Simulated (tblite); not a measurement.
# GFN2-xTB run of C4H4O (2-cyclobutene-1-one)

What is the vertical electron affinity of C4H4O (2-cyclobutene-1-one) at GFN2-xTB? The job is set up through a Python script.

The calculation is run with tblite 0.8.0.

6 further runs of the same task are left out: 6 set aside as unsound or not needed.

## (1) The structure to begin with

C4H4O has 9 atoms, charge 0, and is taken as a singlet. As SMILES, `O=C1C=CC1`. Geometry: relaxed at GFN2-xTB.

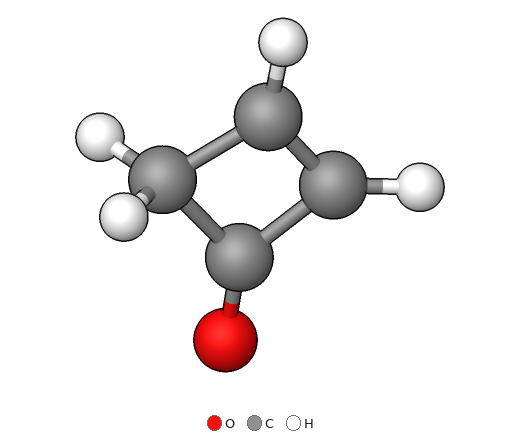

The structure, seen from a chosen angle (oxygen red, carbon grey, hydrogen white).

## (2) The charge distribution at GFN2-xTB

The input, calc.py:

```python
import json
import numpy as np
from tblite.interface import Calculator

symbols = ["O", "C", "C", "C", "C", "H", "H", "H", "H"]
numbers = np.array([8, 6, 6, 6, 6, 1, 1, 1, 1])
positions = np.array([
    [1.677970, -1.201570, 0.874920],
    [0.837840, -0.512670, 0.378870],
    [0.795290, 0.708580, -0.452160],
    [-0.544360, 0.696890, -0.491980],
    [-0.708910, -0.548070, 0.346460],
    [1.553880, 1.350050, -0.860840],
    [-1.279340, 1.333050, -0.951170],
    [-1.139790, -1.412330, -0.156890],
    [-1.192580, -0.413940, 1.312790],
]) / 0.529177210903

xtb = Calculator("GFN2-xTB", numbers, positions, charge=0, uhf=0)
xtb.add("bond-orders")
xtb.add("molecular-multipoles")
res = xtb.singlepoint()

thr = 0.1
print(f"Total energy: {res.get('energy') * 2625.4996:.8f} kJ/mol")
eps = np.atleast_2d(res.get("orbital-energies")) * 27.211386
occ = np.atleast_2d(res.get("orbital-occupations"))
filled = occ.sum(axis=0) if eps.shape[0] == 1 else occ[0]
homo = np.nonzero(filled > 0.5)[0].max()
print(f"HOMO {eps[0, homo]:.4f} eV")
if homo + 1 < eps.shape[1]:
    print(f"LUMO {eps[0, homo + 1]:.4f} eV, gap {eps[0, homo + 1] - eps[0, homo]:.4f} eV")
mu = res.get("dipole") * 2.541746
print(f"|mu|: {np.linalg.norm(mu):.4f} D, components " + " ".join(f"{c:.4f}" for c in mu))
q = res.get("charges")
print("atom     charge    atomic energy/Eh")
for i, (s, e) in enumerate(zip(symbols, res.get("energies"))):
    print(f"{s:<2}{i + 1:<3} {q[i]:9.4f} {e:14.6f}")
bo = res.get("bond-orders")
bo = bo[..., 0] if bo.ndim == 3 else bo
print("Bond orders above {}:".format(thr))
for i in range(len(symbols)):
    for k in range(i):
        if bo[i, k] > thr:
            print(f"  {symbols[k]}{k + 1}-{symbols[i]}{i + 1}  {bo[i, k]:.3f}")
print("traceless quadrupole (xx xy yy xz yz zz, e bohr^2):", np.round(res.get("quadrupole"), 4))
out = {k: np.asarray(res.get(k)).tolist() for k in ("energy", "gradient", "charges", "dipole", "orbital-energies", "orbital-occupations", "bond-orders", "energies", "quadrupole")}
out.update(symbols=symbols, positions=(positions * 0.529177210903).tolist())
json.dump(out, open("results.json", "w"))
```

Launch:

```bash
$ python calc.py
```

Standard output:

```text
------------------------------------------------------------
  cycle        total energy    energy error   density error
------------------------------------------------------------
      1     -14.45930888367  -1.4665009E+01   2.1926126E-01
      2     -14.57576755681  -1.1645867E-01   9.8309697E-02
      3     -14.58399598319  -8.2284264E-03   6.0586914E-02
      4     -14.58523553602  -1.2395528E-03   2.7482114E-02
      5     -14.58992073086  -4.6851948E-03   8.1228213E-03
      6     -14.59020214373  -2.8141287E-04   2.7734755E-03
      7     -14.59023267194  -3.0528216E-05   8.9291639E-04
      8     -14.59023039418   2.2777638E-06   9.3723327E-04
      9     -14.59023519158  -4.7973985E-06   8.3753689E-05
     10     -14.59023521170  -2.0122441E-08   3.0916866E-05
     11     -14.59023521411  -2.4133104E-09   4.7650337E-06
------------------------------------------------------------

 total:                                   0.003 sec
Total energy: -38306.65671856 kJ/mol
HOMO -10.9835 eV
LUMO -7.9743 eV, gap 3.0092 eV
|mu|: 3.3579 D, components -2.5271 1.7875 -1.3015
atom     charge    atomic energy/Eh
O 1     -0.3231      -4.098064
C 2      0.2528      -2.133220
C 3     -0.0654      -2.130050
C 4     -0.0045      -2.109933
C 5     -0.0953      -2.168309
H 6      0.0579      -0.491223
H 7      0.0548      -0.491726
H 8      0.0614      -0.483857
H 9      0.0614      -0.483853
Bond orders above 0.1:
  O1-C2  1.880
  C2-C3  1.032
  C3-C4  1.833
  C2-C5  0.937
  C4-C5  1.016
  C3-H6  0.967
  C4-H7  0.968
  C5-H8  0.960
  C5-H9  0.960
traceless quadrupole (xx xy yy xz yz zz, e bohr^2): [-1.9091  9.0484  0.3552 -6.3818  2.8184  1.5538]
```

It took 0.14 s on 1 thread of Arm Neoverse V1, shared host.

Atomic charges (e):

| atom | Mulliken |
| --- | --- |
| O1 | -0.323 |
| C2 | +0.253 |
| C3 | -0.065 |
| C4 | -0.004 |
| C5 | -0.095 |
| H6 | +0.058 |
| H7 | +0.055 |
| H8 | +0.061 |
| H9 | +0.061 |

## (3) The doublet anion

The input, input.xyz:

```xyz
9

O      1.677970    -1.201570     0.874920
C      0.837840    -0.512670     0.378870
C      0.795290     0.708580    -0.452160
C     -0.544360     0.696890    -0.491980
C     -0.708910    -0.548070     0.346460
H      1.553880     1.350050    -0.860840
H     -1.279340     1.333050    -0.951170
H     -1.139790    -1.412330    -0.156890
H     -1.192580    -0.413940     1.312790
```

The input, calc.py:

```python
import json
import numpy as np
from tblite.interface import Calculator
from tblite.interface import symbols_to_numbers

symbols = list(map(str, np.loadtxt("input.xyz", skiprows=2, usecols=0, dtype=str, ndmin=1)))
numbers = np.array(symbols_to_numbers(symbols))
positions = np.loadtxt("input.xyz", skiprows=2, usecols=(1, 2, 3), ndmin=2) / 0.5291772

tb = Calculator("GFN2-xTB", numbers, positions, charge=-1, uhf=1)
tb.set("mixer-damping", 0.2)
tb.add("bond-orders")
tb.add("molecular-multipoles")
sp = tb.singlepoint()

thr = 0.2
print(f"Energy: {sp.get('energy') * 27.211386:.8f} eV")
eps = np.atleast_2d(sp.get("orbital-energies")) * 27.211386
occ = np.atleast_2d(sp.get("orbital-occupations"))
filled = occ.sum(axis=0) if eps.shape[0] == 1 else occ[0]
homo = np.nonzero(filled > 0.5)[0].max()
print(f"HOMO {eps[0, homo]:.4f} eV")
if homo + 1 < eps.shape[1]:
    print(f"LUMO {eps[0, homo + 1]:.4f} eV, gap {eps[0, homo + 1] - eps[0, homo]:.4f} eV")
mu = sp.get("dipole") * 2.541746
print(f"dipole: {np.linalg.norm(mu):.4f} D, components " + " ".join(f"{c:.4f}" for c in mu))
q = sp.get("charges")
print("atom     charge    atomic energy/Eh")
for i, (s, e) in enumerate(zip(symbols, sp.get("energies"))):
    print(f"{s:<2}{i + 1:<3} {q[i]:9.4f} {e:14.6f}")
bo = sp.get("bond-orders")
bo = bo[..., 0] if bo.ndim == 3 else bo
print("Bond orders above {}:".format(thr))
for i in range(len(symbols)):
    for k in range(i):
        if bo[i, k] > thr:
            print(f"  {symbols[k]}{k + 1}-{symbols[i]}{i + 1}  {bo[i, k]:.3f}")
print("traceless quadrupole (xx xy yy xz yz zz, e bohr^2):", np.round(sp.get("quadrupole"), 4))
out = {k: np.asarray(sp.get(k)).tolist() for k in ("energy", "gradient", "charges", "dipole", "orbital-energies", "orbital-occupations", "bond-orders", "energies", "quadrupole")}
out.update(symbols=symbols, positions=(positions * 0.529177210903).tolist())
json.dump(out, open("results.json", "w"))
```

Launch:

```bash
$ python calc.py
```

Standard output:

```text
------------------------------------------------------------
  cycle        total energy    energy error   density error
------------------------------------------------------------
      1     -14.62358761835  -1.4829288E+01   1.8380454E-01
      2     -14.69959234004  -7.6004722E-02   1.2518696E-01
      3     -14.73767697084  -3.8084631E-02   4.6936350E-02
      4     -14.74511845189  -7.4414811E-03   3.4899660E-02
      5     -14.74582254976  -7.0409786E-04   1.0843266E-02
      6     -14.74593596207  -1.1341232E-04   3.6032560E-03
      7     -14.74593970714  -3.7450626E-06   2.6430574E-03
      8     -14.74597367994  -3.3972801E-05   1.3026054E-03
      9     -14.74597568826  -2.0083259E-06   5.7337568E-04
     10     -14.74597634180  -6.5353862E-07   2.6230474E-04
     11     -14.74597670700  -3.6519692E-07   1.1134441E-04
     12     -14.74597676637  -5.9375147E-08   1.4047207E-05
------------------------------------------------------------

 total:                                   0.003 sec
Energy: -401.25846574 eV
HOMO -0.5096 eV
LUMO 1.9782 eV, gap 2.4878 eV
dipole: 4.7323 D, components -4.1053 1.8773 -1.4200
atom     charge    atomic energy/Eh
O 1     -0.5651      -4.121367
C 2      0.1546      -2.158032
C 3     -0.1391      -2.125016
C 4     -0.1381      -2.098565
C 5     -0.0809      -2.151729
H 6     -0.0670      -0.528339
H 7     -0.0828      -0.532291
H 8     -0.0407      -0.515329
H 9     -0.0407      -0.515308
Bond orders above 0.2:
  C3-C5  0.968
traceless quadrupole (xx xy yy xz yz zz, e bohr^2): [-4.202  13.5315  0.448  -9.95    9.1281  3.754 ]
```

It took 0.14 s on 1 thread of Arm Neoverse V1, shared host.

Atomic charges (e):

| atom | Mulliken |
| --- | --- |
| O1 | -0.565 |
| C2 | +0.155 |
| C3 | -0.139 |
| C4 | -0.138 |
| C5 | -0.081 |
| H6 | -0.067 |
| H7 | -0.083 |
| H8 | -0.041 |
| H9 | -0.041 |

## (4) What came out

Level: GFN2-xTB.

| quantity | value |
| --- | --- |
| singlet C4H4O: total energy | -14.59024 Eh |
| singlet C4H4O: dipole moment | 3.36 D |
| singlet C4H4O: HOMO energy | -10.98 eV |
| singlet C4H4O: LUMO energy | -7.97 eV |
| singlet C4H4O: HOMO–LUMO gap | 3.01 eV |
| singlet C4H4O: largest force on an atom | 0.016 eV/Å |
| doublet anion: total energy | -14.74598 Eh |
| doublet anion: HOMO energy (as the program lists it) | -0.51 eV |
| doublet anion: LUMO energy (as the program lists it) | 1.98 eV |
| doublet anion: largest force on an atom | 5.901 eV/Å |
| vertical electron affinity (to the doublet anion) | 4.238 eV |

**Reading.** At fixed nuclei the extra electron is bound by 4.24 eV (98 kcal/mol). A minimal valence basis can't be trusted even for the sign of an electron affinity. No empirical shift is applied, and without it xTB methods put this difference several eV too high. Mulliken charges (singlet C4H4O) run from -0.32 on O1 to +0.25 on C2.
